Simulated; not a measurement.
## Single-point calculation, with input and output: CoO

System: CoO (P6₃/mmc, 4 atoms in the cell).
Method: DFT PBE, scalar-relativistic, plane waves, PAW, spin-polarised.

The structure was built on a prototype by a generator; it need not be a known phase. It belongs to a series of runs on one base structure; here: small parallel starting moments. Figures and captions count atoms from 1; the log counts them from 0 in places.

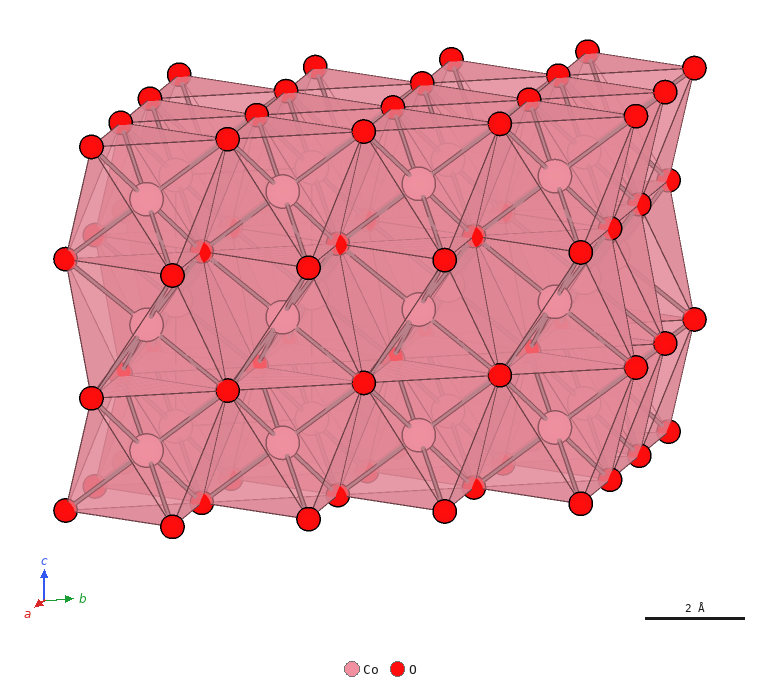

The structure as given in the input (polyhedral view of the cell of the calculation, repeated 2 × 3 × 1, seen slightly off an axis; polyhedra are completed across the faces of the cell). An atom can appear more than once, as a periodic image.

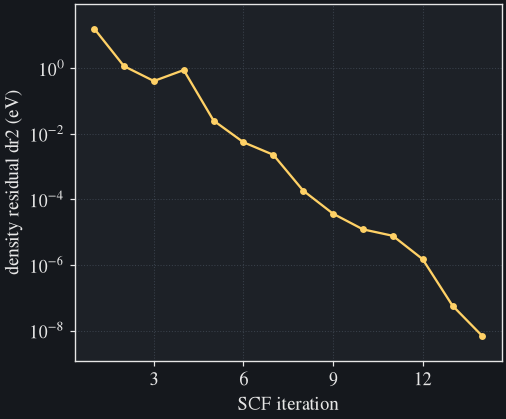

Convergence of the self-consistent field: density residual dr2 against the SCF iteration. The residual comes down, with one marked jump up, by a factor of about 2, at step 4.

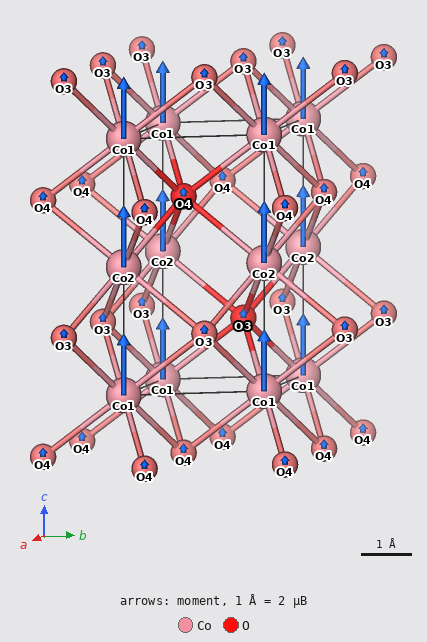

Magnetic moments of the sites as blue arrows (ball-and-stick view of the cell of the calculation, seen slightly off an axis; neighbours outside the cell are drawn fainter; atoms are numbered from 1 in the order of the input); small moments hardly show. The run is collinear, so the axis drawn is arbitrary. Site moments: Co1, Co2 (2.52 μB); O3, O4 (0.38 μB). They are counted near the atoms and needn't add up to the moment of the cell.

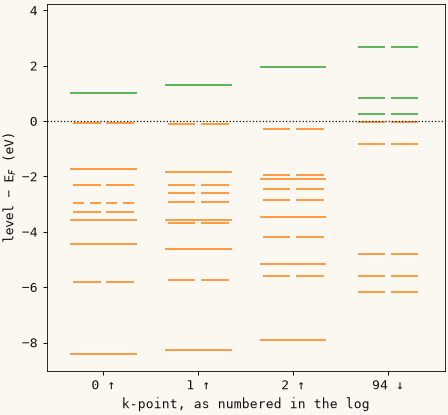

Kohn–Sham levels near the Fermi level (dotted) at the few k-points that the log prints; levels within 0.02 eV of each other stand side by side. The system is metallic on the full mesh.

The input that produced these results follows, with the program's output.

Input file:
```yaml
crystal:
  lattice:
    - [2.9131911159, 0.0, 0.0]
    - [-1.456595558, 2.5228975125, 0.0]
    - [0.0, 0.0, 5.1866564263]
  atoms:
    - { symbol: Co, position: [0.0, 0.0, 0.0], spin: 0.5 }
    - { symbol: Co, position: [0.0, 0.0, 0.5], spin: 0.5 }
    - { symbol: O, position: [0.3333333333, 0.6666666667, 0.25] }
    - { symbol: O, position: [0.6666666667, 0.3333333333, 0.75] }
basis:
  ecutwfc: 420
  ecutrho_ratio: 4
kpoints:
  mp_grid: { grid: [12, 12, 8] }
hamiltonian:
  xc: pbe
scf:
  occupations: { method: gaussian, width: 0.05 }
output:
  forces: true
  stress: true
  eigenvalues: true
  populations: true
magnetization:
  spin_polarized: true
```

Command:
```bash
dft run input.yaml --threads 2 --pin off --max-ram 2662MiB --backend cpu --events-out ev --progress --plain --runs-dir out
```

What the program printed:
```
Engine: dft, aarch64-unknown-linux-gnu
Pseudopotentials: kind: paw
Pseudopotential: Co, paw, valence charge 17, recommended cutoff 420 eV (normal), Co.paw
Pseudopotential: O, paw, valence charge 6, recommended cutoff 420 eV (normal), O.paw
Functional definition: PBE
  parameter kappa = 0.804
  parameter beta = 0.06672455060314922
  exchange = pbe_x(kappa = kappa, mu = beta*pi^2/3)
  correlation = pbe_c(beta = beta)
Crystal: 4 atoms, lattice volume = 38.120 Å³
Basis set: ecut = 420 eV, 725 PW (Γ), exchange–correlation on 40×40×72 points (8 copies of the dense FFT grid, shifted against one another)
Bands: 29, of which v1, the nominal top of the filled ones, is band 23 counted from 1 (22 counted from 0)
Symmetry: 24 space group operations
Space group: P63/mmc (ITA 194), of the structure as read, at distance tolerance 3.4e-5 Å
Magnetic group: BNS 194.263 (UNI 1493), of the structure as read, at distance tolerance 3.4e-5 Å
k-points: 95 of 1152
Non-local potential: Co, projectors of the file, l = 0: 3, l = 1: 2, l = 2: 3, l = 3: 1
Non-local potential: O, projectors of the file, l = 0: 2, l = 1: 2, l = 2: 1
PAW form: soft (Blöchl's): semilocal exchange-correlation on the pseudo side does not see the compensation charge
PAW one-centre angular grid: Co, 590 points (default); XC on 64 Gauss nodes
PAW one-centre angular grid: O, 110 points (default); XC on 64 Gauss nodes
Initial density: superposition of atomic densities (chi_scale 0.1, normalization cell, long waves kept (reshape's long-wave potential 0.00 eV rms))
Starting moments: Σ|m| = 1 μB on 2 of 4 sites
Initial wavefunctions: pseudopotential atomic-orbital guess
Functional: x = pbe(κ = 0.804, μ = 0.2195149727645171), c = pbe(β = 0.06672455060314922)
SCF iter   1: F=—  HF=-11381.492603 eV  |F-HF|=—  |Δ(HF+E_count)|=         —  Δρ=2.06e-1 (↑2.06e-1 ↓7.65e-2)  dr2=1.63e1  dr2_m=3.59e0  M=2.745 μB ∫|m|=2.745 μB  β_m=0.30  ethr=3.10e-3  ⟨swp⟩=5.6  Hψ=19134  notcnv=0
Mixer restart at iter 1: flushing history
preconditioner: auto → Kerker (q_TF=auto, 2.815 Å⁻¹)  [metal: Δε(μ)=0.001 eV  Ē_g=8.971 eV  σ=0.050 eV  W_gap=0.01  n_scr=22 (ndim 8)  ℏωp=32.9 eV  f_vac=0.000  D(μ)=6.95/eV (n_scr^D=134)]
spin=Collinear: Kerker preconditioning applied to the charge; magnetization (m = ρ↑ − ρ↓) channel mixes plain (no charge-response kernel on spin).
SCF iter   2: F=—  HF=-11384.182817 eV  |F-HF|=—  |Δ(HF+E_count)|=         —  Δρ=1.82e-1 (↑1.82e-1 ↓1.56e-1)  dr2=1.16e0  dr2_m=9.66e0  M=4.640 μB ∫|m|=4.640 μB  β_m=0.30  ethr=3.10e-3  ⟨swp⟩=3.0  Hψ=13118  notcnv=0  defer=201
Mixer restart at iter 2: flushing history
SCF iter   3: F=—  HF=-11384.615107 eV  |F-HF|=—  |Δ(HF+E_count)|=   4.32e-1  Δρ=1.50e-1 (↑1.50e-1 ↓1.45e-1)  dr2=4.08e-1  dr2_m=7.47e0  M=5.235 μB ∫|m|=5.235 μB  β_m=0.39  ethr=2.52e-3  ⟨swp⟩=1.9  Hψ=7639  notcnv=0  defer=240
SCF iter   4: F=—  HF=-11384.497456 eV  |F-HF|=—  |Δ(HF+E_count)|=   1.18e-1  Δρ=3.26e-2 (↑2.48e-2 ↓3.26e-2)  dr2=8.82e-1  dr2_m=1.15e-2  M=5.499 μB ∫|m|=5.519 μB  β_m=0.47  ethr=8.87e-4  ⟨swp⟩=2.7  Hψ=10273  notcnv=0  defer=240
SCF iter   5: F=—  HF=-11384.441841 eV  |F-HF|=—  |Δ(HF+E_count)|=   5.56e-2  Δρ=1.72e-2 (↑1.72e-2 ↓1.02e-2)  dr2=2.53e-2  dr2_m=5.70e-2  M=5.989 μB ∫|m|=6.023 μB  β_m=0.58  ethr=8.87e-4  ⟨swp⟩=3.0  Hψ=11244  notcnv=0  defer=220
SCF iter   6: F=—  HF=-11384.451368 eV  |F-HF|=—  |Δ(HF+E_count)|=         —  Δρ=1.07e-2 (↑8.40e-3 ↓1.07e-2)  dr2=5.53e-3  dr2_m=3.00e-2  M=5.987 μB ∫|m|=6.020 μB  β_m=0.58  ethr=5.49e-5  ⟨swp⟩=2.3  Hψ=9105  notcnv=0  defer=220
Mixer restart at iter 6: flushing history
SCF iter   7: F=—  HF=-11384.452249 eV  |F-HF|=—  |Δ(HF+E_count)|=   8.80e-4  Δρ=5.52e-3 (↑4.19e-3 ↓5.52e-3)  dr2=2.29e-3  dr2_m=7.59e-3  M=5.992 μB ∫|m|=6.030 μB  β_m=0.79  ethr=1.20e-5  ⟨swp⟩=2.1  Hψ=7180  notcnv=0  defer=220
SCF iter   8: F=—  HF=-11384.452771 eV  |F-HF|=—  |Δ(HF+E_count)|=   5.22e-4  Δρ=6.39e-4 (↑3.95e-4 ↓6.39e-4)  dr2=1.85e-4  dr2_m=2.69e-5  M=5.994 μB ∫|m|=6.037 μB  β_m=0.90  ethr=4.99e-6  ⟨swp⟩=2.0  Hψ=8134  notcnv=0  defer=220
SCF iter   9: F=—  HF=-11384.452981 eV  |F-HF|=—  |Δ(HF+E_count)|=   2.10e-4  Δρ=2.28e-4 (↑1.77e-4 ↓2.28e-4)  dr2=3.66e-5  dr2_m=5.33e-6  M=5.993 μB ∫|m|=6.037 μB  β_m=0.95  ethr=4.02e-7  ⟨swp⟩=2.0  Hψ=8027  notcnv=0  defer=220
SCF iter  10: F=—  HF=-11384.453046 eV  |F-HF|=—  |Δ(HF+E_count)|=   6.50e-5  Δρ=1.08e-4 (↑1.05e-4 ↓1.08e-4)  dr2=1.22e-5  dr2_m=3.07e-7  M=5.993 μB ∫|m|=6.038 μB  β_m=0.86  ethr=7.96e-8  ⟨swp⟩=2.4  Hψ=8722  notcnv=0  defer=220
SCF iter  11: F=—  HF=-11384.453046 eV  |F-HF|=—  |Δ(HF+E_count)|=   4.59e-7  Δρ=1.31e-4 (↑9.16e-5 ↓1.31e-4)  dr2=7.75e-6  dr2_m=3.42e-7  M=5.993 μB ∫|m|=6.038 μB  β_m=0.84  ethr=2.66e-8  ⟨swp⟩=2.0  Hψ=9775  notcnv=0  defer=220
SCF iter  12: F=—  HF=-11384.453045 eV  |F-HF|=—  |Δ(HF+E_count)|=   2.62e-7  Δρ=5.72e-5 (↑2.94e-5 ↓5.72e-5)  dr2=1.50e-6  dr2_m=9.36e-8  M=5.993 μB ∫|m|=6.038 μB  β_m=0.92  ethr=1.68e-8  ⟨swp⟩=2.0  Hψ=6883  notcnv=0  defer=220
SCF iter  13: F=—  HF=-11384.453046 eV  |F-HF|=—  |Δ(HF+E_count)|=   4.38e-7  Δρ=1.31e-5 (↑4.52e-6 ↓1.31e-5)  dr2=5.73e-8  dr2_m=1.39e-8  M=5.993 μB ∫|m|=6.038 μB  β_m=0.96  ethr=3.25e-9  ⟨swp⟩=2.1  Hψ=7991  notcnv=0  defer=220
SCF iter  14: F=-11384.453046 eV  HF=-11384.453046 eV  |F-HF|=2.21e-9  |Δ(HF+E_count)|=   1.01e-8  Δρ=4.43e-6 (↑1.21e-6 ↓4.43e-6)  dr2=6.76e-9  dr2_m=1.77e-9  M=5.993 μB ∫|m|=6.038 μB  ethr=1.25e-10  ⟨swp⟩=4.9  Hψ=21102  notcnv=0
SCF 1 converged in 14 iterations: F = -11384.453046 eV  dr2 = 6.76e-9
  greatest PAW one-centre occupation: 1.004 electrons in one spin orbital (limit 2), on the Co atom at site 0 (counted from 0), in its partial waves of l = 1
WARN: an SCF from antiferromagnetic starting moments (-2.59, 2.59, 0.00, 0.00 Bohr magnetons, atom by atom) was not made, by what the run has read of turns of its moments that order reads lower: the deck asks for what bars it, or types moments that do (magnetization.spin_polarized, in the input reference, names some of the keys), or the run goes by scf.lower_state_search: light, the default, which as a rule tries one only behind a close that has lost an order of both signs, or on which an open d or half-filled 4f shell of a PAW file has lost a moment that was set nearer to Hund's than to what is left; or, under a Hubbard U, one that names an f shell that the input leaves bare beside given moments, or a larger moment for a shell of low spin that is given one. standard, with a start from the atoms, tries one behind each close (in a relaxation, ahead of its steps or at their end). To set out from that order, type those moments (crystal.atoms[].spin; where shells were raised to Hund's moment, beside crystal.symmetry.detect: false) under scf.lower_state_search: light. The bands of the close that named these starting moments, or of the one ahead of a search that led to it (under cold or Methfessel-Paxton smearing those of the Gaussian ahead of it) read a cost of -357.28 meV for the turn to them, carried on from a small turn (-357.28 by the pairs of d shells alone)
SCF converged after 14 iterations
Magnetization: 5.9931 μB (25.9965 up, 20.0035 down)
Absolute magnetization: 6.0376 μB (∫|ρ↑−ρ↓|, with the PAW one-centre terms)
Spin contamination: 0.0135 ħ² per cell (⟨S²⟩ above its minimum at these occupations)
Per-site moments (μB) at R_I (Å): [(2.5236667489302733, 0.876038901947202), (2.5236667489302738, 0.876038901947202), (0.37860657735573056, 0.876038901947202), (0.378606577355731, 0.876038901947202)]
Free energy (F): -11384.453046 eV
Harris-Foulkes:  -11384.453046 eV  (|F-HF|=2.21e-9)
Internal energy: -11384.446811 eV  (E = F + TS)
E sigma→0 (E₀):  -11384.449928 eV
Entropy (-TS):   -0.006235 eV (-1.559 meV/atom)
Fermi energy:    14.022289 eV
--- Per-component energies (eV) ---
  E_band       = -606.696109
  E_kinetic    = 1236.403479
  E_local      = -6895.780966  (includes V_loc(G=0)·N_el)
  E_nonlocal   = 1026.112696
  E_hartree    = 2835.520543
  E_xc         = -457.989492
  E_vxc        = -588.645610  (∫ρ·V_xc dr)
  E_paw        = -3352.778497  (= ΣΔE_a)
  E_vpaw       = -1055.834413  (= ΣTr[D̂ρ^β])
  E_aug_tail   = 0.004744  (compensation charges beyond the density's cutoff)
  E_ewald      = -5775.939318
  E_smearing   = -0.006235  (= −TS)
  E_closure    = 0.000000  (closes the sum)
  Σ components = -11384.453046   (vs F -11384.453046, Δ=0.00e0)
--- Forces (eV/Å), atoms counted from 1 ---
  atom   1  Co     0.00000000    -0.00000000     0.00000000
  atom   2  Co     0.00000000     0.00000000     0.00000000
  atom   3  O      0.00000000     0.00000000     0.00000000
  atom   4  O      0.00000000    -0.00000000     0.00000000
  max |Σ_I F_I| component: 2.31e-18 eV/Å
--- Stress (GPa, compression-positive) ---
       -0.009686      -0.000000      -0.000000
       -0.000000      -0.009686       0.000000
       -0.000000       0.000000       0.037695
  P = ⅓ Tr σ = 0.0061 GPa (0.061 kbar)
--- Band table (eV; the first three rows and the last of 190) ---
  k-point 0 ↑: bands = ["-82.9552", "-82.9443", "-46.4859", "-46.3773", "-46.1093", "-46.1093", "-46.0994", "-46.0994", "-6.2797", "-5.1995", "5.6237", "8.2216", "8.2216", "9.5866", "10.4381", "10.7320", "10.7320", "11.0637", "11.0637", "11.0800", "11.0800", "11.7117", "11.7117", "12.2913", "13.9646", "13.9646", "15.0524", "19.7331", "22.5557"]
  k-point 1 ↑: bands = ["-82.9548", "-82.9447", "-46.4818", "-46.3815", "-46.1089", "-46.1089", "-46.0998", "-46.0998", "-6.2438", "-5.2473", "5.7474", "8.2701", "8.2701", "9.4069", "10.3321", "10.3321", "10.4321", "11.1009", "11.1009", "11.4339", "11.4339", "11.7313", "11.7313", "12.1941", "13.9031", "13.9031", "15.3209", "19.5919", "22.7227"]
  k-point 2 ↑: bands = ["-82.9536", "-82.9459", "-46.4701", "-46.3933", "-46.1078", "-46.1078", "-46.1009", "-46.1009", "-6.1398", "-5.3798", "6.1052", "8.4146", "8.4146", "8.8660", "9.8310", "9.8310", "10.5432", "11.1610", "11.1610", "11.5524", "11.5524", "11.9292", "12.0854", "12.0854", "13.7225", "13.7225", "15.9926", "19.1785", "23.2158"]
  k-point 94 ↓: bands = ["-79.8213", "-79.8213", "-43.2501", "-43.2501", "-43.1469", "-43.1469", "-43.1466", "-43.1466", "-4.1902", "-4.1902", "7.8403", "7.8403", "8.4169", "8.4169", "9.2281", "9.2281", "13.1889", "13.1889", "13.9943", "13.9943", "14.2672", "14.2672", "14.8706", "14.8706", "16.7091", "16.7091", "22.4969", "22.4969", "23.5083"]
--- Löwdin populations: 4 sites ---
  site symbol       q [e]    m [muB]
     0     Co     15.9217     2.5359
     1     Co     15.9217     2.5359
     2      O      6.9525     0.4697
     3      O      6.9525     0.4697
  spilling = 0.005471 (of n_electrons = 46.000000)
```

File populations.tsv:
```
# site	symbol	l	j	q_up	q_dn
# orbitals = lowdin
# n_electrons = 46.000000
# spilling = 0.005471
0	Co	0_3S	-	0.995681	0.995815
0	Co	0_4S	-	0.251050	0.240105
0	Co	1_3P	-	2.999067	2.998509
0	Co	2_3D	-	4.983012	2.458489
1	Co	0_3S	-	0.995681	0.995815
1	Co	0_4S	-	0.251050	0.240105
1	Co	1_3P	-	2.999067	2.998509
1	Co	2_3D	-	4.983012	2.458489
2	O	0_2S	-	0.942778	0.898097
2	O	1_2P	-	2.768275	2.343300
3	O	0_2S	-	0.942778	0.898097
3	O	1_2P	-	2.768275	2.343300
```

Results in brief:

- outcome: converged
- space group (tolerance 0.01 Å): P6₃/mmc (194)
- electrons treated: 46
- free energy: −11384.4530 eV
- Fermi energy: 14.022 eV
- gap on the k-point mesh: none (metallic)
- net moment of the cell: 5.99 μB
- integrated absolute moment: 6.04 μB
- pressure: 0.01 GPa
- largest force (length of the vector): under 0.001 eV/Å
- hardware: 2 threads of Arm Neoverse V2, 24 GiB of memory available, shared host
- wall time: 12 s (CPU time 22 s)
- peak memory: 0.45 GiB

Notes:

The electronic state found may not be the lowest one. The program warns: another magnetic order may lie lower.
